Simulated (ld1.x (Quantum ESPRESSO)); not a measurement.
# Pseudopotential generation for Nb: PAW, PBE

Aim: build the potential from the settings below, then test how well it stands in for the atom: other configurations, scattering, ghost states and the plane-wave cutoff that it needs.

Method: ld1.x (Quantum ESPRESSO) 7.5, PBE, scalar-relativistic.

## 1. Settings

The settings as typed:

```
element                 : niobium (Nb, Z = 41)
type                    : PAW
frozen core             : [Ar] 3d10
valence charge          : 13
reference configuration : 4s2 4p6 4d4 5s1 5p0
partial waves           : 4s (bound): rcut 1.65, rcutus 1.90 bohr; 5s (bound): rcut 1.65, rcutus 1.90 bohr; 4p (bound): rcut 1.75, rcutus 2.00 bohr; 5p (bound, empty): rcut 1.75, rcutus 2.00 bohr; 4d (bound): rcut 1.90, rcutus 2.65 bohr; 4d channel at 0.1 Ry: rcut 1.90, rcutus 2.65 bohr
local potential         : all-electron potential smoothed inside 1.45 bohr (lloc = -1)
core correction         : not asked for
augmentation charge     : PSQ, inside the norm-conserving radii
```

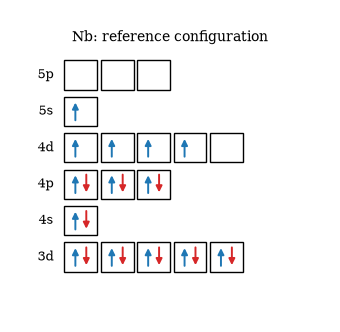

The outer shells as boxes. The arrows follow Hund's rule for the drawing; the calculation itself is spin-unpolarised.

## 2. The generation run

Nb.in

```
 &input
   title='Nb', zed=41., rel=1, dft='PBE', iswitch=3,
   config='[Kr] 4d4 5s1 5p0',
   nld=3, rlderiv=2.90, eminld=-6.0, emaxld=5.0, deld=0.02
 /
 &inputp
   pseudotype=3, lpaw=.true., tm=.true., lloc=-1, rcloc=1.45,
   nlcc=.false.,
   which_augfun='PSQ', rmatch_augfun_nc=.true.,
   file_pseudopw='Nb.UPF', file_wfcaegen='ae.wfc', file_wfcncgen='nc.wfc', file_beta='beta', file_chi='chi', file_wfcusgen='us.wfc'
 /
6
4S  1  0   2.00   0.00  1.65  1.90  0.0
5S  2  0   1.00   0.00  1.65  1.90  0.0
4P  2  1   6.00   0.00  1.75  2.00  0.0
5P  3  1   0.00   0.00  1.75  2.00  0.0
4D  3  2   4.00   0.00  1.90  2.65  0.0
4D  3  2   0.00   0.10  1.90  2.65  0.0
 &test
   configts(1)='4s2 4p6 4d4 5s1 5p0'
 /
```

Launch:

```sh
$ ld1.x < Nb.in > Nb.out
```

The output, Nb.out (without the banner and most projector matrices):

```text
     Program LD1 v.7.5
     --------------------------- All-electron run ----------------------------

     Nb
     scalar relativistic calculation

     atomic number is 41.00
     dft =PBE   lsd =0 sic =0 latt =0  beta=0.20 tr2=1.0E-14
     Exchange-correlation= PBE
                           (   1   4   3   4   0   0   0)
     mesh =1227 r(mesh) = 100.62774 a.u. xmin = -7.00 dx = 0.01250
     1 Ry =  13.60569312 eV, c = 137.03599908

     n l     nl                  e(Ry)          e(Ha)          e(eV)
     1 0     1S 1( 2.00)     -1382.4059      -691.2029    -18808.5898
     2 0     2S 1( 2.00)      -193.3636       -96.6818     -2630.8458
     2 1     2P 1( 6.00)      -172.6539       -86.3269     -2349.0758
     3 0     3S 1( 2.00)       -32.2625       -16.1312      -438.9531
     3 1     3P 1( 6.00)       -25.4924       -12.7462      -346.8419
     4 0     4S 1( 2.00)        -4.2918        -2.1459       -58.3934
     4 1     4P 1( 6.00)        -2.5372        -1.2686       -34.5207
     3 2     3D 1(10.00)       -14.4271        -7.2136      -196.2913
     4 2     4D 1( 4.00)        -0.2234        -0.1117        -3.0401
     5 0     5S 1( 1.00)        -0.2927        -0.1463        -3.9817
     5 1     5P 1( 0.00)        -0.0816        -0.0408        -1.1108

     final scf error:  2.7E-15 reached in  33 iterations

     Etot =   -7639.229153 Ry,   -3819.614576 Ha, -103937.007546 eV

     Ekin =    7865.606760 Ry,    3932.803380 Ha,  107017.031802 eV
     Encl =  -18404.451792 Ry,   -9202.225896 Ha, -250405.323176 eV
     Eh   =    3136.952470 Ry,    1568.476235 Ha,   42680.412646 eV
     Exc  =    -237.336591 Ry,    -118.668295 Ha,   -3229.128818 eV

     normalization and overlap integrals

     s(1S/1S) =  1.000000  <r> =   0.0361  <r2> =    0.0018  r(max) =   0.0235
     s(2S/2S) =  1.000000  <r> =   0.1580  <r2> =    0.0294  r(max) =   0.1335
     s(2P/2P) =  1.000000  <r> =   0.1377  <r2> =    0.0232  r(max) =   0.1066
     s(3S/3S) =  1.000000  <r> =   0.4432  <r2> =    0.2251  r(max) =   0.3961
     s(3P/3P) =  1.000000  <r> =   0.4458  <r2> =    0.2314  r(max) =   0.3912
     s(4S/4S) =  1.000000  <r> =   1.1592  <r2> =    1.5246  r(max) =   1.0371
     s(4P/4P) =  1.000000  <r> =   1.3033  <r2> =    1.9519  r(max) =   1.1179
     s(3D/3D) =  1.000000  <r> =   0.4330  <r2> =    0.2261  r(max) =   0.3325
     s(4D/4D) =  1.000000  <r> =   2.2153  <r2> =    6.2771  r(max) =   1.4902
     s(5S/5S) =  1.000000  <r> =   3.7295  <r2> =   16.0135  r(max) =   3.0769
     s(5P/5P) =  1.000000  <r> =   5.4740  <r2> =   35.3447  r(max) =   4.2585

     ------------------------ End of All-electron run ------------------------

     --------------------- Generating PAW atomic setup --------------------

      Generating local potential from pseudized AE potential:
      Matching radius rcloc =   1.4500

      Local pseudo, rcloc= 1.435 Estimated cut-off energy=    12.11 Ry

      Computing core charge for PAW:

       r > 0.76 : true rho core
       r < 0.76 : rho core = a sin(br)/r    a=  23.57  b=   3.57

      Integrated core pseudo-charge :   6.38
      Wfc-us  4S rcutus= 1.890  Estimated cut-off energy=    15.39 Ry
      Wfc-us  5S rcutus= 1.890  Estimated cut-off energy=    31.13 Ry
      Wfc-us  4P rcutus= 1.987  Estimated cut-off energy=    21.39 Ry
      Wfc-us  5P rcutus= 1.987  Estimated cut-off energy=    39.03 Ry
      Wfc-us  4D rcutus= 2.682  Estimated cut-off energy=    16.09 Ry
      Wfc-us  4D rcutus= 2.682  Estimated cut-off energy=    18.74 Ry

     Required augmentation: PSQ   radius:    2.650000

     Q pseudized with Bessel functions
     Expected ecutrho=     109.3376 due to l1=  2   l2=  2

     Estimated PAW energy = -333.522164 Ryd

     The PAW screened D coefficients
     9.72233     4.79615     0.00000     0.00000     0.00000     0.00000
     4.79615     2.14574     0.00000     0.00000     0.00000     0.00000
     0.00000     0.00000     1.14527     0.79438     0.00000     0.00000
     0.00000     0.00000     0.79438     0.26388     0.00000     0.00000
     0.00000     0.00000     0.00000     0.00000    -0.14295    -0.06345
     0.00000     0.00000     0.00000     0.00000    -0.06345    -0.02095

     The PAW descreened D coefficients (US)
     2.52076     0.23409     0.00000     0.00000     0.00000     0.00000
     0.23409    -0.18916     0.00000     0.00000     0.00000     0.00000
     0.00000     0.00000     2.49916     0.01449     0.00000     0.00000
     0.00000     0.00000     0.01449    -0.39263     0.00000     0.00000
     0.00000     0.00000     0.00000     0.00000     1.67437     1.18531
     0.00000     0.00000     0.00000     0.00000     1.18531     0.83454

     ------------------- End of pseudopotential generation -------------------

     [... the all-electron block is printed once more ...]


     Computing logarithmic derivative in   2.90867
     Computing logarithmic derivative in   2.90867
     Computing the partial wave expansion
     R is outside the sphere for l=    0 j= 0.00
     R is outside the sphere for l=    0 j= 0.00
     R is outside the sphere for l=    1 j= 0.00
     R is outside the sphere for l=    1 j= 0.00
     R is outside the sphere for l=    2 j= 0.00
     R is outside the sphere for l=    2 j= 0.00

     ---------------------- Testing the pseudopotential ----------------------

     Nb
     scalar relativistic calculation

     atomic number is 41.00   valence charge is 13.00
     dft = SLA  PW   PBX  PBC   lsd =0 sic =0 latt =0  beta=0.20 tr2=1.0E-14
     mesh =1227 r(mesh) = 100.62774 xmin = -7.00 dx = 0.01250

     n l     nl             e AE (Ry)        e PS (Ry)    De AE-PS (Ry)
     1 0     4S   1( 2.00)       -4.29183       -4.29182       -0.00002
     2 1     4P   1( 6.00)       -2.53723       -2.53722       -0.00001
     3 2     4D   1( 4.00)       -0.22345       -0.22344       -0.00001
     2 0     5S   1( 1.00)       -0.29265       -0.29265       -0.00000
     3 1     5P   1( 0.00)       -0.08164       -0.08164       -0.00000

     eps = 7.7E-15  iter =  7

     Etot =   -7639.229153 Ry,   -3819.614576 Ha, -103937.007546 eV
     Etotps =  -333.522157 Ry,    -166.761078 Ha,   -4537.800117 eV

     Ekin =     162.608463 Ry,      81.304231 Ha,    2212.400846 eV
     Encl =    -351.579151 Ry,    -175.789576 Ha,   -4783.478042 eV
     Ehrt =      92.785170 Ry,      46.392585 Ha,    1262.406543 eV
     Ecxc =    -237.336638 Ry,    -118.668319 Ha,   -3229.129464 eV

     ---------------------- End of pseudopotential test ----------------------
```

It took 2.1 s on 1 thread of Neoverse-V2, shared host. This counts the later configuration tests of the new file too.

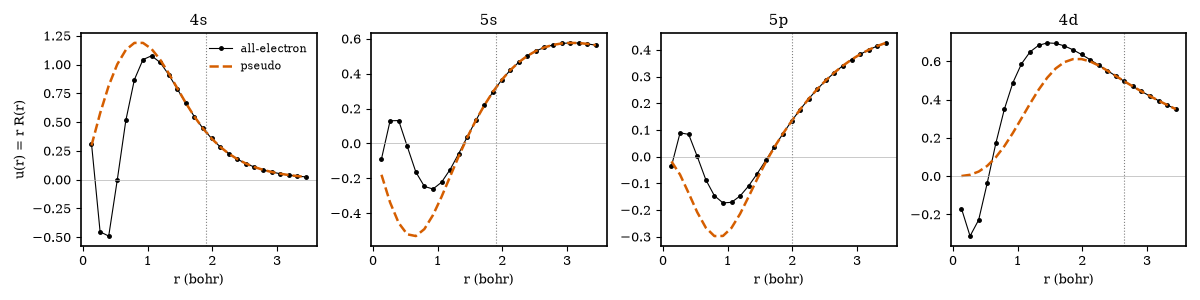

Bound waves of the atom and their pseudo partners (4s, 5s, 5p, 4d), with the matching radii dotted. The curves join 26 sampled radii, too few to resolve the innermost nodes.

## 3. Transferability test

Nb.test.in

```
 &input
   title='Nb', zed=41., rel=1, dft='PBE', iswitch=2,
   config='[Kr] 4d4 5s1 5p0'
 /
 &test
   file_pseudo='Nb.UPF', nconf=8,
   configts(1)='4s2 4p6 4d4 5s1 5p0',
   configts(2)='4s2 4p6 4d4 5s0 5p0',
   configts(3)='4s2 4p6 4d3 5s0 5p0',
   configts(4)='4s2 4p6 4d2 5s0 5p0',
   configts(5)='4s2 4p6 4d1 5s0 5p0',
   configts(6)='4s2 4p6 4d3 5s2 5p0',
   configts(7)='4s2 4p6 4d3 5s1 5p0',
   configts(8)='4s1 4p6 4d4 5s1 5p0'
 /
```

Launch:

```sh
$ ld1.x < Nb.test.in > Nb.test.out
```

Nb.test.out, the pseudopotential blocks:

```text
     ---------------------- Testing the pseudopotential ----------------------

     Nb
     scalar relativistic calculation

     atomic number is 41.00   valence charge is 13.00
     dft =SLA  PW   PBX  PBC   lsd =0 sic =0 latt =0  beta=0.20 tr2=1.0E-14
     mesh =1227 r(mesh) = 100.62774 xmin = -7.00 dx = 0.01250

     n l     nl             e AE (Ry)        e PS (Ry)    De AE-PS (Ry)
     1 0     4S   1( 2.00)       -4.29183       -4.29182       -0.00002
     2 1     4P   1( 6.00)       -2.53723       -2.53722       -0.00001
     3 2     4D   1( 4.00)       -0.22345       -0.22344       -0.00001
     2 0     5S   1( 1.00)       -0.29265       -0.29265       -0.00000
     3 1     5P   1( 0.00)       -0.08164       -0.08164       -0.00000

     eps = 7.7E-15  iter =  7

     Etot =   -7639.229153 Ry,   -3819.614576 Ha, -103937.007546 eV
     Etotps =  -333.522157 Ry,    -166.761078 Ha,   -4537.800117 eV

     Ekin =     162.608463 Ry,      81.304231 Ha,    2212.400846 eV
     Encl =    -351.579151 Ry,    -175.789576 Ha,   -4783.478042 eV
     Ehrt =      92.785170 Ry,      46.392585 Ha,    1262.406543 eV
     Ecxc =    -237.336638 Ry,    -118.668319 Ha,   -3229.129464 eV

     ---------------------- End of pseudopotential test ----------------------

     ---------------------- Testing the pseudopotential ----------------------

     Nb
     [...]
     n l     nl             e AE (Ry)        e PS (Ry)    De AE-PS (Ry)
     1 0     4S   1( 2.00)       -4.76327       -4.76329        0.00002
     2 1     4P   1( 6.00)       -3.01133       -3.01131       -0.00002
     3 2     4D   1( 4.00)       -0.68415       -0.68417        0.00002
     2 0     5S   1( 0.00)       -0.69244       -0.69226       -0.00018
     3 1     5P   1( 0.00)       -0.42277       -0.42294        0.00017

     eps = 7.5E-15  iter = 25

     Etot =   -7638.741336 Ry,   -3819.370668 Ha, -103930.370459 eV
     Etotps =  -333.034306 Ry,    -166.517153 Ha,   -4531.162564 eV
     dEtot_ae =       0.487817 Ry
     dEtot_ps =       0.487851 Ry,   Delta E=      -0.000034 Ry

     [...]
     ---------------------- End of pseudopotential test ----------------------

     ---------------------- Testing the pseudopotential ----------------------

     Nb
     [...]
     n l     nl             e AE (Ry)        e PS (Ry)    De AE-PS (Ry)
     1 0     4S   1( 2.00)       -5.57804       -5.57767       -0.00037
     2 1     4P   1( 6.00)       -3.81260       -3.81232       -0.00029
     3 2     4D   1( 3.00)       -1.40379       -1.40371       -0.00008
     2 0     5S   1( 0.00)       -1.24362       -1.24339       -0.00024
     3 1     5P   1( 0.00)       -0.89815       -0.89844        0.00030

     eps = 5.9E-15  iter = 22

     Etot =   -7637.709395 Ry,   -3818.854697 Ha, -103916.330190 eV
     Etotps =  -332.002409 Ry,    -166.001204 Ha,   -4517.122890 eV
     dEtot_ae =       1.519758 Ry
     dEtot_ps =       1.519748 Ry,   Delta E=       0.000009 Ry

     [...]
     ---------------------- End of pseudopotential test ----------------------

     ---------------------- Testing the pseudopotential ----------------------

     Nb
     [...]
     n l     nl             e AE (Ry)        e PS (Ry)    De AE-PS (Ry)
     1 0     4S   1( 2.00)       -6.53694       -6.53575       -0.00119
     2 1     4P   1( 6.00)       -4.75007       -4.74924       -0.00084
     3 2     4D   1( 2.00)       -2.24874       -2.24831       -0.00044
     2 0     5S   1( 0.00)       -1.87832       -1.87787       -0.00045
     3 1     5P   1( 0.00)       -1.46106       -1.46160        0.00053

     eps = 9.8E-15  iter = 32

     Etot =   -7635.892190 Ry,   -3817.946095 Ha, -103891.605858 eV
     Etotps =  -330.185411 Ry,    -165.092705 Ha,   -4492.401373 eV
     dEtot_ae =       3.336963 Ry
     dEtot_ps =       3.336746 Ry,   Delta E=       0.000216 Ry

     [...]
     ---------------------- End of pseudopotential test ----------------------

     ---------------------- Testing the pseudopotential ----------------------

     Nb
     [...]
     n l     nl             e AE (Ry)        e PS (Ry)    De AE-PS (Ry)
     1 0     4S   1( 2.00)       -7.60329       -7.60044       -0.00285
     2 1     4P   1( 6.00)       -5.78884       -5.78693       -0.00190
     3 2     4D   1( 1.00)       -3.19116       -3.18975       -0.00141
     2 0     5S   1( 0.00)       -2.57904       -2.57786       -0.00118
     3 1     5P   1( 0.00)       -2.09353       -2.09495        0.00142

     eps = 3.7E-15  iter = 38

     Etot =   -7633.179652 Ry,   -3816.589826 Ha, -103854.699896 eV
     Etotps =  -327.473607 Ry,    -163.736803 Ha,   -4455.505400 eV
     dEtot_ae =       6.049501 Ry
     dEtot_ps =       6.048550 Ry,   Delta E=       0.000951 Ry

     [...]
     ---------------------- End of pseudopotential test ----------------------

     ---------------------- Testing the pseudopotential ----------------------

     Nb
     [...]
     n l     nl             e AE (Ry)        e PS (Ry)    De AE-PS (Ry)
     1 0     4S   1( 2.00)       -4.47089       -4.47035       -0.00054
     2 1     4P   1( 6.00)       -2.70592       -2.70554       -0.00038
     3 2     4D   1( 3.00)       -0.34067       -0.34054       -0.00013
     2 0     5S   1( 2.00)       -0.34423       -0.34426        0.00003
     3 1     5P   1( 0.00)       -0.10730       -0.10723       -0.00007

     eps = 3.9E-15  iter = 22

     Etot =   -7639.267089 Ry,   -3819.633544 Ha, -103937.523696 eV
     Etotps =  -333.560325 Ry,    -166.780163 Ha,   -4538.319425 eV
     dEtot_ae =      -0.037936 Ry
     dEtot_ps =      -0.038168 Ry,   Delta E=       0.000232 Ry

     [...]
     ---------------------- End of pseudopotential test ----------------------

     ---------------------- Testing the pseudopotential ----------------------

     Nb
     [...]
     n l     nl             e AE (Ry)        e PS (Ry)    De AE-PS (Ry)
     1 0     4S   1( 2.00)       -4.98381       -4.98343       -0.00038
     2 1     4P   1( 6.00)       -3.21962       -3.21935       -0.00027
     3 2     4D   1( 3.00)       -0.83799       -0.83789       -0.00010
     2 0     5S   1( 1.00)       -0.77168       -0.77172        0.00004
     3 1     5P   1( 0.00)       -0.47853       -0.47846       -0.00007

     eps = 8.4E-15  iter = 16

     Etot =   -7638.713366 Ry,   -3819.356683 Ha, -103929.989915 eV
     Etotps =  -333.006477 Ry,    -166.503238 Ha,   -4530.783928 eV
     dEtot_ae =       0.515786 Ry
     dEtot_ps =       0.515680 Ry,   Delta E=       0.000106 Ry

     [...]
     ---------------------- End of pseudopotential test ----------------------

     ---------------------- Testing the pseudopotential ----------------------

     Nb
     [...]
     n l     nl             e AE (Ry)        e PS (Ry)    De AE-PS (Ry)
     1 0     4S   1( 1.00)       -5.16001       -5.15927       -0.00074
     2 1     4P   1( 6.00)       -3.37367       -3.37327       -0.00040
     3 2     4D   1( 4.00)       -0.92704       -0.92662       -0.00042
     2 0     5S   1( 1.00)       -0.79143       -0.79152        0.00009
     3 1     5P   1( 0.00)       -0.48750       -0.48741       -0.00009

     eps = 5.2E-15  iter = 37

     Etot =   -7634.524277 Ry,   -3817.262138 Ha, -103872.994447 eV
     Etotps =  -328.816354 Ry,    -164.408177 Ha,   -4473.774401 eV
     dEtot_ae =       4.704876 Ry
     dEtot_ps =       4.705803 Ry,   Delta E=      -0.000927 Ry

     [...]
     ---------------------- End of pseudopotential test ----------------------
```

Energies count from the reference configuration 4s2 4p6 4d4 5s1 5p0; the error is all-electron less pseudo.

| valence configuration | charge | ΔE all-electron (eV) | error AE − PS (meV) |
| --- | --- | --- | --- |
| 4s2 4p6 4d4 5s0 5p0 | +1 | 6.637 | -0.5 |
| 4s2 4p6 4d3 5s0 5p0 | +2 | 20.677 | +0.1 |
| 4s2 4p6 4d2 5s0 5p0 | +3 | 45.402 | +2.9 |
| 4s2 4p6 4d1 5s0 5p0 | +4 | 82.308 | +13 |
| 4s2 4p6 4d3 5s2 5p0 | 0 | -0.516 | +3.2 |
| 4s2 4p6 4d3 5s1 5p0 | +1 | 7.018 | +1.4 |
| 4s1 4p6 4d4 5s1 5p0 | +1 | 64.013 | -13 |

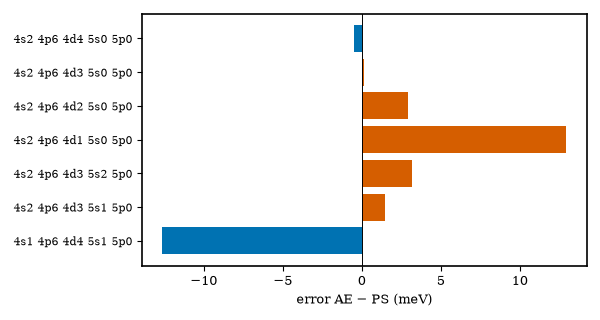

Error of the potential in each test configuration.

## 4. Does it scatter like the atom?

Taken from the files of the generation run. The phase is arctan(r·u′/u) with u = r·R, unwrapped, with energies in Ry. A pole is an energy at which the radial function vanishes at the test radius. The pseudo phase is shifted by a multiple of π to meet the all-electron one at the reference energy. Levels narrower than the energy grid can be missing from the poles. Left out: p, where the overlap operator is not positive , so their phases aren't trusted. The last column is the largest difference on the grid between −1 and +1 Ry.

| channel | radius (bohr) | reference (Ry) | poles AE | poles PS | window around the reference with phases within 0.05 rad (Ry) | largest difference near zero (rad) |
| --- | --- | --- | --- | --- | --- | --- |
| s | 2.91 | -0.29 | -4.27, 1.91 | -4.27, 1.91 | the whole range | 0.000 |
| d | 2.91 | -0.22 | 0.19, 4.96 | 0.19 | the whole range | 0.000 |

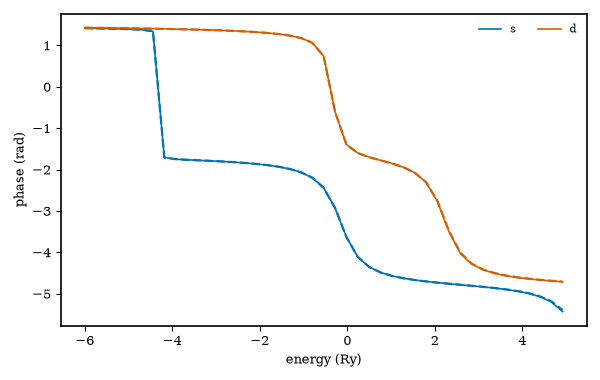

All-electron (solid) and pseudo (dashed) phases against energy.

## 5. Plane-wave convergence, by spherical Bessel functions

A separate test, outside the generator: the pseudo-atom's Hamiltonian at the reference potential is diagonalised in spherical Bessel functions j_l(qr) that vanish at 20 bohr, with q² up to the cutoff.

No cutoffs are read. The overlap operator is not positive in p (lowest eigenvalue -0.074), so the test is not defined there. The ghost test is not conclusive.

## 6. Summary of results

| quantity | value |
| --- | --- |
| cutoffs | not determined |
| bound ghosts | not determined |
| largest test error (AE − PS) | +13 meV, for 4s2 4p6 4d1 5s0 5p0 |
| largest phase difference near zero energy, channels read | 0.000 rad |
| lowest eigenvalue of the overlap (Bessel basis) | -0.074 (p) |
| density cutoff estimated by the generator | 109 Ry |

What this shows: The overlap operator is not positive definite in p, so a plane-wave run would break down once the basis is large enough. By total energies transferability is good: the largest error is 13 meV on 82.3 eV, for 4s2 4p6 4d1 5s0 5p0. No cutoffs are read. Ghosts could not be judged. Near zero energy the phases of the channels with partial waves that could be evaluated agree within 0.001 rad. These are tests on the free atom; a crystal test is still owed.
